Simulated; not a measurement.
# linear Sn chain: one bond drawn out, part 2 of 4

Aim: how does the conductance of a linear Sn chain fall as one bond is opened?

DFT PBEsol, plane waves, PAW; relaxation of a chain's period (the session's first sound run).

So far. Step 2 (The relaxed wire): The cell's length comes to 2.695 Å with no moment.

## Step 3: Bands of the perfect wire

This step: DFT PBEsol, plane waves, PAW; channels and complex bands of a perfect chain.

At the relaxed period the Bloch states of the perfect chain are found at each energy: those that move forward count the open channels, and those that decay describe how a disturbance dies away inside the wire itself. An energy step of 0.035 eV is under the 0.039 eV that the program asks for its thermal average at 300 K.

File input.yaml:

```yaml
crystal:
  lattice:
    - [7.5, 0.0, 0.0]
    - [0.0, 7.5, 0.0]
    - [0.0, 0.0, 2.6954941938]
  atoms:
    - { symbol: Sn, position: [0.5, 0.5, 0.0] }
kpoints:
  mp_grid: { grid: [1, 1, 30] }
scf:
  occupations: { method: fermi_dirac, width: 0.05 }
hamiltonian:
  xc: pbesol
output:
  transmission:
    e_range: [-2, 2]
    de: 0.035
    kmesh: [1, 1]
    reduced_basis: true
    leads: [[0, 0]]
```

Launch:

```bash
$ dft run input.yaml --threads 4 --pin off --max-ram 8192MiB --backend cpu --events-out ev --progress --plain --runs-dir out
```

Numbers of over 12 decimals in the logs are rounded to 6 here.

Log:

```text
[...]
Crystal: 1 atoms, lattice volume = 151.622 Å³
Basis set: ecut = 420 eV, 3017 PW (Γ)
Bands: 11, of which v1, the nominal top of the filled ones, is band 7 counted from 1 (6 counted from 0)
Symmetry: 16 space group operations
[...]
k-points: 16 of 30
[...]
SCF iter   1: F=—  HF=-5948.213816 eV  |F-HF|=—  |Δ(HF+E_count)|=         —  Δρ=1.93e-3  dr2=4.71e-3  ethr=1.77e-3  ⟨swp⟩=6.0  Hψ=1263  notcnv=0
[...]
SCF iter   6: F=-5948.212859 eV  HF=-5948.212859 eV  |F-HF|=2.07e-9  |Δ(HF+E_count)|=   2.00e-7  Δρ=2.66e-6  dr2=1.95e-8  ethr=7.14e-10  ⟨swp⟩=3.1  Hψ=738  notcnv=0
SCF 1 converged in 6 iterations: F = -5948.212859 eV  dr2 = 1.95e-8
[...]
transmission: 4 of 24 steps passed
transmission: 8 of 24 steps passed
[...]
transmission: 24 of 24 steps passed
SCF converged after 6 iterations
Free energy (F): -5948.212859 eV
[...]
Internal energy: -5948.203994 eV  (E = F + TS)
E sigma→0 (E₀):  -5948.208427 eV
Entropy (-TS):   -0.008865 eV (-8.865 meV/atom)
Fermi energy:    -1.765754 eV
[...]
--- Band table (eV; the first three rows and the last of 16) ---
  k-point 0: bands = [... 3 lower, -22.7551, -22.7551, -10.2283, -2.6464, -2.6464, 1.3967, 2.7261, 4.0437]
  k-point 1: bands = [... 3 lower, -22.7592, -22.7592, -10.2055, -2.6198, -2.6198, 1.4189, 2.7486, 4.0656]
  k-point 2: bands = [... 3 lower, -22.7713, -22.7713, -10.1372, -2.5405, -2.5405, 1.4856, 2.8160, 4.1313]
  k-point 15: bands = [... 3 lower, -22.8992, -22.5456, -4.7602, -4.4663, 1.6161, 1.6161, 4.9006, 4.9006]
--- Transmission ---
  basis      : 497 plane waves across, 4 finite elements along
  points     : 1, standing for a mesh of 1 x 1
  filling    : by the input's occupations and mesh, since the crystals that have channels conduct as metals do. If one of these is a semiconductor, that mesh has misplaced its level
  energies   : 115 from -2.000000 to 1.990000 eV about the Fermi level, 0.035000 eV apart; the leads are filled to 0.000000 eV, and channels, transmission and decay are at -0.005000 eV
  crystal 0  : Sn1, at the sites [0, 0], period 2.6955 Å: whole cells are its period
    offset         : up to 0.0000 Å between an atom of the period and one for which it stands
    filled         : 12.3 meV under the level at which it is neutral
    channels       : 3.000000e0 a spin
    conductance    : 4.1323e14 S/m² at 300 K; may be off by some 0.0 % by where its bands' edges are placed, 0.0 % from the distance to neutral
```

Wall time 11 s (4 threads of Arm Neoverse V1, shared host); peak memory 0.47 GiB.

Numbers from this step:

```
energy at zero smearing                                  : -5948.2084 eV
channels at the energy nearest the Fermi level, one spin : 3
conductance of the lead as this run defines it           : 3.000 G₀
band gap                                                 : 0 eV
```

The open channels of the lead, one spin by energy, zero at the Fermi level:

| energy (eV) | open channels of the lead, one spin |
| --- | --- |
| -2.000 | 1 |
| -1.510 | 1 |
| -0.985 | 1 |
| -0.495 | 3 |
| -0.005 | 3 |
| 0.485 | 3 |
| 1.010 | 3 |
| 1.500 | 3 |

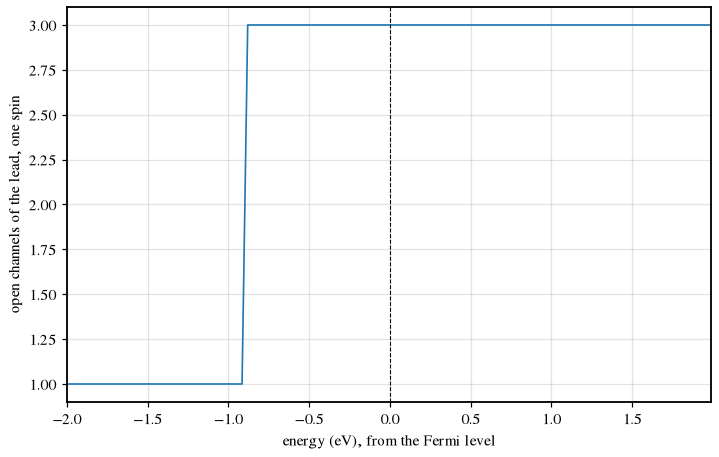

Open channels of the lead, one spin, plotted against energy.

The slowest values at each energy, most degenerate partners merged, listed up to 1.5 1/Å. Im kz of the slowest decaying states against energy, zero at the Fermi level:

| energy (eV) | decay 1 (Å⁻¹) | decay 2 (Å⁻¹) | decay 3 (Å⁻¹) | decay 4 (Å⁻¹) |
| --- | --- | --- | --- | --- |
| -2.000 | 0.497 | 1.18 | 1.32 | 1.43 |
| -1.510 | 0.375 | 1.13 | 1.27 | 1.39 |
| -0.985 | 0.154 | 1.06 | 1.21 | 1.35 |
| -0.495 | 0.995 | 1.16 | 1.30 | 1.32 |
| -0.005 | 0.926 | 1.10 | 1.26 | 1.27 |
| 0.485 | 0.851 | 1.04 | 1.21 | 1.21 |
| 1.010 | 0.763 | 0.967 | 1.15 | 1.16 |
| 1.500 | 0.671 | 0.896 | 1.09 | 1.11 |

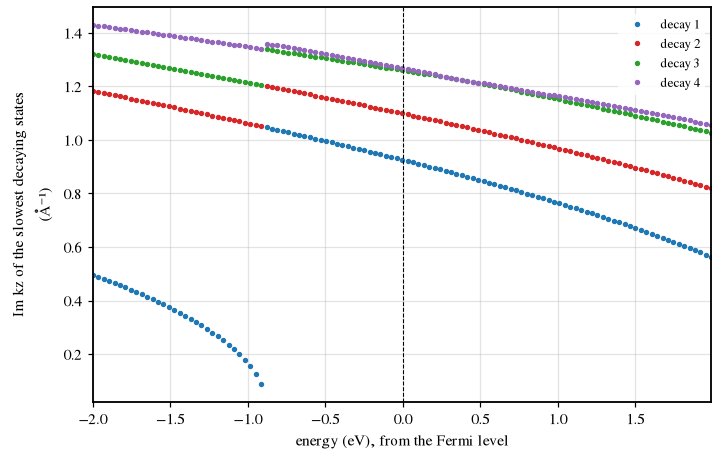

Im kz of the slowest decaying states against energy.

By hand: the program gives 4.1323 × 10^14 S/m² over the cell's cross-section of 56.25 Å² = 5.625 × 10^-19 m², so one cell conducts 2.324 × 10^-4 S. Divided by G0 = 2e²/h = 7.748 × 10^-5 S this is 3.00 G0, a resistance of 4.30 kΩ.

At the computed energy nearest the Fermi level there are 3 channels a spin, and the thermal average gives 3.00 G₀.

## Step 4: Transmission between the leads, stretch of the bond -0.2 Å

This step: DFT PBEsol, plane waves, PAW; transmission of a junction in a chain.

System of this step: linear Sn chain. The cell holds 12 atoms: 12 Sn. Cell: a = 7.500 Å, b = 7.500 Å, c = 32.146 Å, α = 90.0°, β = 90.0°, γ = 90.0°. Vacuum lies along a and b. The structure's axis is c.

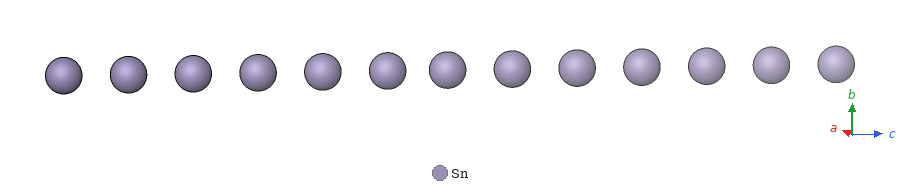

The cell of this step (tin purple). Some periodic images of atoms are drawn too.

The cell is now read as a scatterer between two semi-infinite leads, named by two sites one period apart. The scattering states in its self-consistent potential are matched to the leads' states at each energy. One point across is taken, as for a wire in vacuum.

File input.yaml:

```yaml
crystal:
  lattice:
    - [7.5, 0.0, 0.0]
    - [0.0, 7.5, 0.0]
    - [0.0, 0.0, 32.1459303262]
  atoms:
    - { symbol: Sn, position: [0.5, 0.5, 0.0] }
    - { symbol: Sn, position: [0.5, 0.5, 0.083851802] }
    - { symbol: Sn, position: [0.5, 0.5, 0.167703605] }
    - { symbol: Sn, position: [0.5, 0.5, 0.251555407] }
    - { symbol: Sn, position: [0.5, 0.5, 0.335407209] }
    - { symbol: Sn, position: [0.5, 0.5, 0.419259011] }
    - { symbol: Sn, position: [0.5, 0.5, 0.496889186] }
    - { symbol: Sn, position: [0.5, 0.5, 0.580740989] }
    - { symbol: Sn, position: [0.5, 0.5, 0.664592791] }
    - { symbol: Sn, position: [0.5, 0.5, 0.748444593] }
    - { symbol: Sn, position: [0.5, 0.5, 0.832296395] }
    - { symbol: Sn, position: [0.5, 0.5, 0.916148198] }
kpoints:
  mp_grid: { grid: [1, 1, 4] }
scf:
  occupations: { method: fermi_dirac, width: 0.05 }
hamiltonian:
  xc: pbesol
output:
  transmission:
    e_range: [-2, 2]
    de: 0.035
    kmesh: [1, 1]
    reduced_basis: true
    leads: [[11, 0]]
  dos: { projected: true, e_range: [-4, 3] }
  write_potential: true
  write_density: true
  volumetric_format: npy
```

Log:

```text
[...]
Crystal: 12 atoms, lattice volume = 1808.209 Å³
Basis set: ecut = 420 eV, 35451 PW (Γ)
Bands: 101, of which v1, the nominal top of the filled ones, is band 84 counted from 1 (83 counted from 0)
Symmetry: 16 space group operations
[...]
k-points: 3 of 4
[...]
SCF iter   1: F=—  HF=-71378.387415 eV  |F-HF|=—  |Δ(HF+E_count)|=         —  Δρ=2.27e-3  dr2=1.09e-1  ethr=1.77e-3  ⟨swp⟩=6.0  Hψ=1097  notcnv=0
[...]
SCF iter   8: F=-71378.368259 eV  HF=-71378.368259 eV  |F-HF|=4.15e-8  |Δ(HF+E_count)|=   2.21e-8  Δρ=1.21e-6  dr2=5.48e-8  ethr=5.95e-11  ⟨swp⟩=10.0  Hψ=871  notcnv=0
SCF 1 converged in 8 iterations: F = -71378.368259 eV  dr2 = 5.48e-8
[...]
transmission: 41 of 246 steps passed
transmission: 82 of 246 steps passed
[...]
transmission: 246 of 246 steps passed
WARN: The output density's exchange-correlation potential varies sharply where the density is thin. Do not read a vacuum level from v_tot or v_xc, or from such a field of the output density. On a cell that repeats whose density bears no net charge and no dipole along the vacuum's axis use v_es (v_loc + v_h of the components); under efield.dipole_correction with no amplitude use v_es + v_field, which holds any externa [...]
SCF converged after 8 iterations
Free energy (F): -71378.368259 eV
[...]
Internal energy: -71378.255667 eV  (E = F + TS)
E sigma→0 (E₀):  -71378.311963 eV
Entropy (-TS):   -0.112592 eV (-9.383 meV/atom)
Fermi energy:    -1.773949 eV
[...]
--- Band table (eV) ---
  k-point 0: bands = [... 80 lower, -2.3789, -2.0312, -2.0312, -1.9929, -1.9929, -1.2474, -1.2474, -1.1873, ... 13 higher]
  k-point 1: bands = [... 80 lower, -2.1647, -2.1647, -1.8401, -1.8401, -1.8353, -1.4428, -1.4428, -0.9768, ... 13 higher]
  k-point 2: bands = [... 80 lower, -2.2771, -2.2771, -1.6693, -1.6693, -1.6309, -1.6309, -1.2744, -1.1721, ... 13 higher]
--- Transmission ---
  basis      : 497 plane waves across, 41 finite elements along
  points     : 1, standing for a mesh of 1 x 1
[...]
crystal 0  : Sn1, at the sites [11, 0], period 2.6955 Å, over 32.35 Å; its Hamiltonian steps by up to 5.4 meV
[...]
filled         : 12.7 meV under the level at which it is neutral
    channels       : 3.000000e0 a spin
[...]
junction   : crystal 0 to crystal 0, -0.65 to 28.80 Å
    transmission   : 2.938228e0 a spin
    error estimate : 5.955873e-4 a spin from the reduction of the transverse basis, at the most 2.648760e-3 at -0.705000 eV
    conductance    : 4.0467e14 S/m² at 300 K (4.0466e14 on every other energy)
    error estimate : 0.0 % from the energy spacing and 0.0 % from band edges of the leads and from resonances (wavevectors taken as independent; lower de), 0.0 % from the reduction of the transverse basis, 0.0 % from the steps of its leads' Hamiltonians or their offsets (lay more layers), 0.0 % from the distance to neutral
    resistance     : 5.1266e-5 Ω µm² beyond half of each lead's own
```

It took 46 s on 4 threads; peak memory 2.9 GiB.

Numbers from this step:

| Quantity | Value |
| --- | --- |
| energy at zero smearing | -71378.3120 eV |
| transmission at the energy nearest the Fermi level, one spin | 2.938 |
| step of the lead's Hamiltonian | 5.4 meV |
| conductance of the junction | 2.938 G₀ |

Table of transmission, one spin by energy, zero at the Fermi level:

| energy (eV) | transmission, one spin |
| --- | --- |
| -2.0000 | 0.981 |
| -1.7550 | 0.981 |
| -1.5100 | 0.981 |
| -1.2650 | 0.981 |
| -0.9850 | 0.982 |
| -0.7400 | 2.61 |
| -0.4950 | 2.85 |
| -0.2500 | 2.91 |
| -0.0050 | 2.94 |
| 0.2400 | 2.93 |
| 0.4850 | 2.91 |
| 0.7650 | 2.89 |
| 1.0100 | 2.88 |
| 1.2550 | 2.88 |
| 1.5000 | 2.88 |
| 1.7450 | 2.89 |

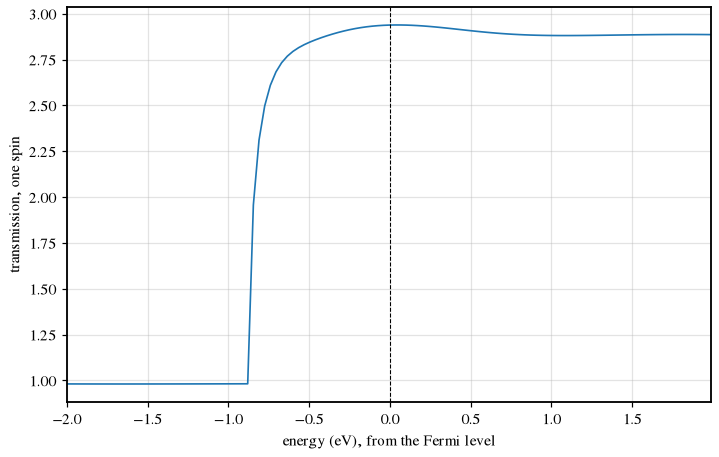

Transmission, one spin against energy.

Table of open channels of the lead, one spin by energy, zero at the Fermi level:

| energy (eV) | open channels of the lead, one spin |
| --- | --- |
| -2.000 | 1 |
| -1.790 | 1 |
| -1.615 | 1 |
| -1.405 | 1 |
| -1.195 | 1 |
| -0.985 | 1 |
| -0.810 | 3 |
| -0.600 | 3 |
| -0.390 | 3 |
| -0.215 | 3 |
| -0.005 | 3 |
| 0.205 | 3 |
| 0.415 | 3 |
| 0.590 | 3 |
| 0.800 | 3 |
| 1.010 | 3 |
| 1.185 | 3 |
| 1.395 | 3 |
| 1.605 | 3 |
| 1.815 | 3 |

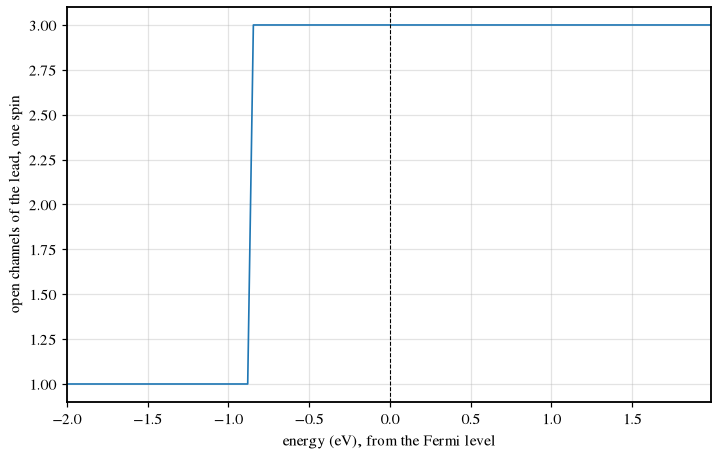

Open channels of the lead, one spin, plotted against energy.

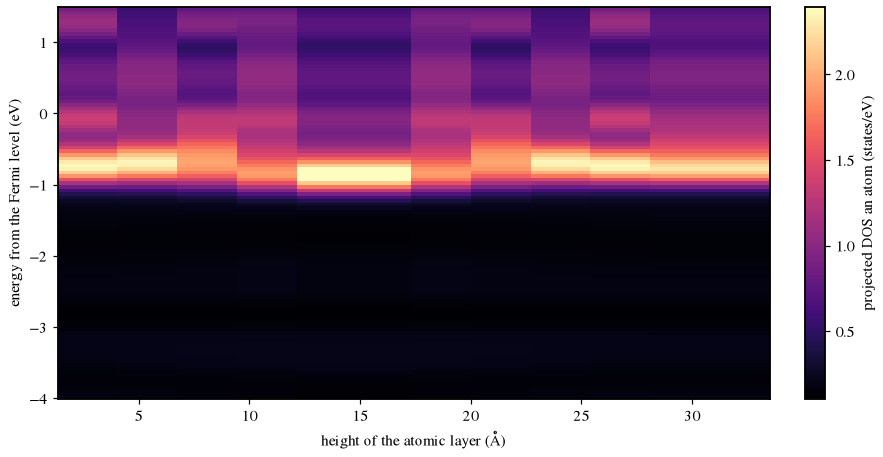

Projected DOS an atom over height of the atomic layer and energy from the Fermi level. Layers: Sn Sn Sn Sn Sn Sn Sn Sn Sn Sn Sn Sn (hydrogen named only where alone); broadened by a Gaussian of 0.15 eV, since few k-points sample the long cell.

By hand: the program gives 4.0467 × 10^14 S/m² over the cell's cross-section of 56.25 Å² = 5.625 × 10^-19 m², so one cell conducts 2.276 × 10^-4 S. Divided by G0 = 2e²/h = 7.748 × 10^-5 S this is 2.94 G0, a resistance of 4.39 kΩ.

The conductance is 2.94 G₀, with 3 channels a spin open in the lead. The lead's Hamiltonian steps by 5.4 meV, which the program lets pass, though it counts in the error estimate.

## Step 5: Transmission, stretch of the bond 0.3 Å

The bond is now opened by 0.3 Å, the other bonds kept.

The cell differs from the one that the last finished run ended in (c 32.146 → 32.646 Å).

input.yaml, the sections that differ from step 4:

```yaml
crystal:
  lattice:
    - [7.5, 0.0, 0.0]
    - [0.0, 7.5, 0.0]
    - [0.0, 0.0, 32.6459303262]
  atoms:
    - { symbol: Sn, position: [0.5, 0.5, 0.0] }
    - { symbol: Sn, position: [0.5, 0.5, 0.082567541] }
    - { symbol: Sn, position: [0.5, 0.5, 0.165135082] }
    - { symbol: Sn, position: [0.5, 0.5, 0.247702623] }
    - { symbol: Sn, position: [0.5, 0.5, 0.330270164] }
    - { symbol: Sn, position: [0.5, 0.5, 0.412837705] }
    - { symbol: Sn, position: [0.5, 0.5, 0.504594753] }
    - { symbol: Sn, position: [0.5, 0.5, 0.587162295] }
    - { symbol: Sn, position: [0.5, 0.5, 0.669729836] }
    - { symbol: Sn, position: [0.5, 0.5, 0.752297377] }
    - { symbol: Sn, position: [0.5, 0.5, 0.834864918] }
    - { symbol: Sn, position: [0.5, 0.5, 0.917432459] }
# kpoints, scf, hamiltonian, output: as in step 4
```

Log:

```text
[...]
Crystal: 12 atoms, lattice volume = 1836.334 Å³
Basis set: ecut = 420 eV, 35885 PW (Γ)
Bands: 101, of which v1, the nominal top of the filled ones, is band 84 counted from 1 (83 counted from 0)
Symmetry: 16 space group operations
[...]
k-points: 3 of 4
[...]
SCF iter   1: F=—  HF=-71378.465228 eV  |F-HF|=—  |Δ(HF+E_count)|=         —  Δρ=2.14e-3  dr2=1.33e-1  ethr=1.77e-3  ⟨swp⟩=6.0  Hψ=1099  notcnv=0  defer=2
[...]
SCF iter   8: F=-71378.447047 eV  HF=-71378.447047 eV  |F-HF|=6.93e-8  |Δ(HF+E_count)|=   3.44e-8  Δρ=1.43e-6  dr2=8.53e-8  ethr=5.95e-11  ⟨swp⟩=11.0  Hψ=924  notcnv=0
SCF 1 converged in 8 iterations: F = -71378.447047 eV  dr2 = 8.53e-8
[...]
transmission: 41 of 246 steps passed
transmission: 82 of 246 steps passed
[...]
transmission: 246 of 246 steps passed
[...]
SCF converged after 8 iterations
Free energy (F): -71378.447047 eV
[...]
Internal energy: -71378.347812 eV  (E = F + TS)
E sigma→0 (E₀):  -71378.397430 eV
Entropy (-TS):   -0.099235 eV (-8.270 meV/atom)
Fermi energy:    -1.794106 eV
[...]
--- Band table (eV) ---
  k-point 0: bands = [... 80 lower, -2.4489, -2.0313, -2.0313, -1.9738, -1.9738, -1.2869, -1.2869, -1.1947, ... 13 higher]
  k-point 1: bands = [... 80 lower, -2.1486, -2.1486, -2.0041, -1.8378, -1.8378, -1.4579, -1.4579, -1.0101, ... 13 higher]
  k-point 2: bands = [... 80 lower, -2.2462, -2.2462, -1.6865, -1.6865, -1.6253, -1.6253, -1.4928, -1.3344, ... 13 higher]
--- Transmission ---
  basis      : 497 plane waves across, 41 finite elements along
  points     : 1, standing for a mesh of 1 x 1
[...]
filled         : 13.3 meV under the level at which it is neutral
    channels       : 3.000000e0 a spin
[...]
junction   : crystal 0 to crystal 0, -0.65 to 29.30 Å
    transmission   : 2.835040e0 a spin
[...]
conductance    : 3.9036e14 S/m² at 300 K (3.9035e14 on every other energy)
[...]
resistance     : 1.4184e-4 Ω µm² beyond half of each lead's own
```

Run time: 45 s. Hardware: 4 threads; peak memory 3 GiB; 2.6 min of CPU time.

Numbers from this step:

```
energy at zero smearing                                      : -71378.3974 eV
transmission at the energy nearest the Fermi level, one spin : 2.835
step of the lead's Hamiltonian                               : 5.8 meV
conductance of the junction                                  : 2.834 G₀
```

Transmission, one spin against energy, zero at the Fermi level:

| energy (eV) | transmission, one spin |
| --- | --- |
| -2.0000 | 0.944 |
| -1.7550 | 0.945 |
| -1.5100 | 0.946 |
| -1.2650 | 0.948 |
| -0.9850 | 0.950 |
| -0.7400 | 2.15 |
| -0.4950 | 2.61 |
| -0.2500 | 2.77 |
| -0.0050 | 2.84 |
| 0.2400 | 2.82 |
| 0.4850 | 2.77 |
| 0.7650 | 2.73 |
| 1.0100 | 2.72 |
| 1.2550 | 2.72 |
| 1.5000 | 2.73 |
| 1.7450 | 2.74 |

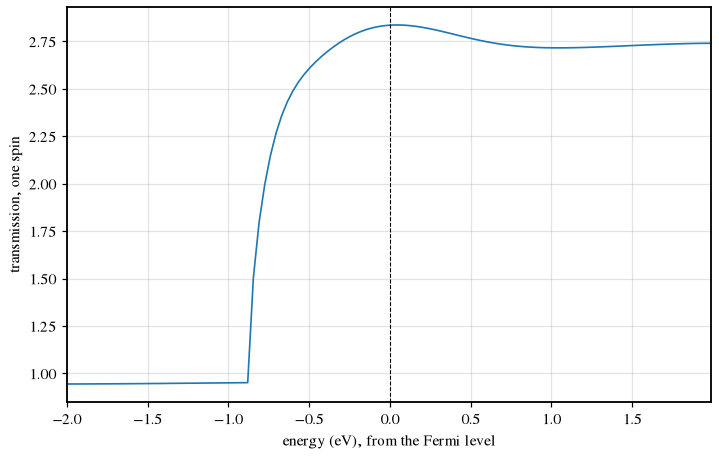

Transmission, one spin against energy.

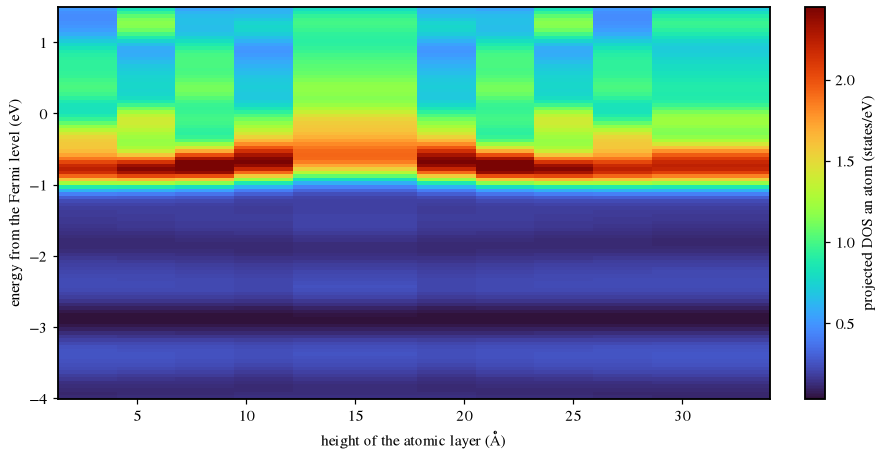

Projected DOS an atom over height of the atomic layer and energy from the Fermi level. Layers: Sn Sn Sn Sn Sn Sn Sn Sn Sn Sn Sn Sn (hydrogen named only where alone); broadened by a Gaussian of 0.15 eV, since few k-points sample the long cell.

The conductance is 2.83 G₀, with 3 channels a spin open in the lead. The conductance is 0.96 times that of the last run that gave one. The lead's Hamiltonian steps by 5.8 meV, which the program lets pass, though it counts in the error estimate.

(Continued in part 3 of 4.)

[Logs are printed without paths, hosts, clocks, repeated set-up lines and the standing remarks that a program may print on its own settings, such as how far it seeks lower states.]

[Hosts, paths, dates, database ids (printed as entryN), source tags and the programs' standing remarks are cut or masked in the printed files.]
